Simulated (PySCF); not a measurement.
```xyz
24

C     2.3652    0.7151    0.1589
C     1.1224    0.4020   -0.6145
O     0.9617    0.7243   -1.7899
N     0.1271   -0.2439   -0.0015
Si   -1.3332   -0.4752   -0.9351
C    -2.4130   -1.3735    0.3434
N    -1.9476   -1.5892    1.4924
H     2.2857    1.7495    0.4934
H     2.4790    0.0651    1.0220
H     3.2338    0.6374   -0.4900
H     0.1943   -0.5120    0.9694
H    -1.9538    0.7984   -1.2963
H    -1.0680   -1.3348   -2.0859
H    -3.4209   -1.6823    0.0358
H    -2.5630   -2.0766    2.1458
C    -0.8050    3.8753   -0.1595
O     0.3423    3.2363   -0.6667
Ge    0.8676    3.1556   -2.3516
Br    0.6276    5.3287   -3.0990
H    -1.6975    3.2648   -0.3201
H    -0.6538    4.0043    0.9140
H    -0.9615    4.8590   -0.6138
H    -0.0196    2.4110   -3.3064
H     2.3459    2.9539   -2.2602
```

Geometry: GFN2-xTB.

Method: PySCF, PBE0-D3(BJ)/def2-SVP, SCF density, gas phase.

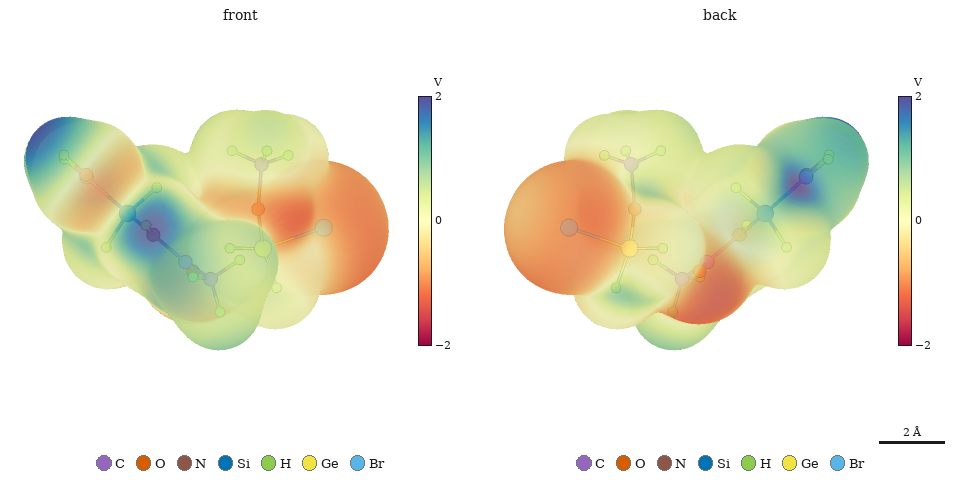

C3H8N2OSi···CH5BrGeO (SMILES CC(=O)N[SiH2]C=N.C[O][GeH2][Br]). The molecular electrostatic potential painted on the density surface at 0.002 e/bohr³, seen from the front and from behind; the colour scale runs from red (negative) to blue (positive).

Describe the electrostatic potential map.

Answer. The most negative region (about −1.3 V) lies over O3, the most positive (about +1.9 V) over Si5, H11 and H15. O3 is a likely acceptor of a hydrogen bond.

What dipole moment does the calculation give?

Answer. Its dipole moment is 6.41 D.

The PySCF run behind this (24 atoms in its input) needed 2.1 min of wall time on one thread of Arm Neoverse V1, with a peak memory of 1.1 GiB. The host was shared, so the time is rough.
